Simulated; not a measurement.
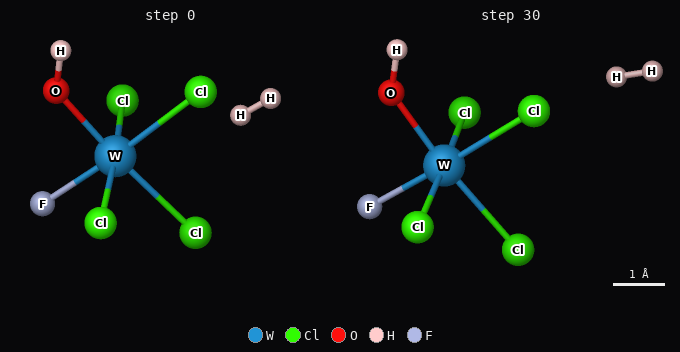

The structure of WH₃OCl₄F before (left) and after (right) a relaxation, at one scale.

The picture is a ball-and-stick view, seen at a tilt.

The run was meant to prepare an end point of a later path (reaction) calculation, from a guessed geometry; whether the relaxed structure still is that end point isn't judged here.

These are results of RKS PBE/def2-SVP, not measurements. (no spin polarisation; force threshold 0.03 eV/Å; at most 50 steps)

What changed between the two?

Over 24 accepted moves (30 points after the start) the energy falls by 9.50 kcal/mol. The largest force component goes from 1.8 to 0.0063 eV/Å. The line search rejected the trial steps at points 7, 14, 15, 17, 19, 26 of the run, counted from 0. The forces were under the threshold at step 13 (counted from 0), but the run went on from there. The atom that moves furthest after the best rigid fit is an H atom (1.20 Å). Largest moves by element: H 1.20 Å, Cl 0.55 Å, W 0.34 Å, F 0.28 Å, O 0.13 Å. Among the contacts that change: H–W 2.945 → 4.394 Å, H–H 0.722 → 0.769 Å, Cl–W 2.371 → 2.334 Å, Cl–W 2.326 → 2.335 Å. Among the angles between lasting bonds that change: W–O–H 135.3° → 138.7°, Cl–W–F 175.1° → 177.8°, Cl–W–Cl 95.3° → 93.0°.

Limits of the set-up: the start holds two separate molecules, 2.5 Å apart at their closest, whose relative position is a soft coordinate and is computed without a dispersion correction.

Run time: the PBE/def2-SVP relaxation behind this (10 atoms in its input) took 36 s of wall time on 4 threads of AMD EPYC 9R45 (Zen 5), with a peak memory of 0.25 GiB. The command was `dft run input.yaml --threads 4 --pin off --max-ram 5120MiB --backend cpu --events-out ev --progress --plain --runs-dir out`. The host was shared with other jobs. The program was a development build.
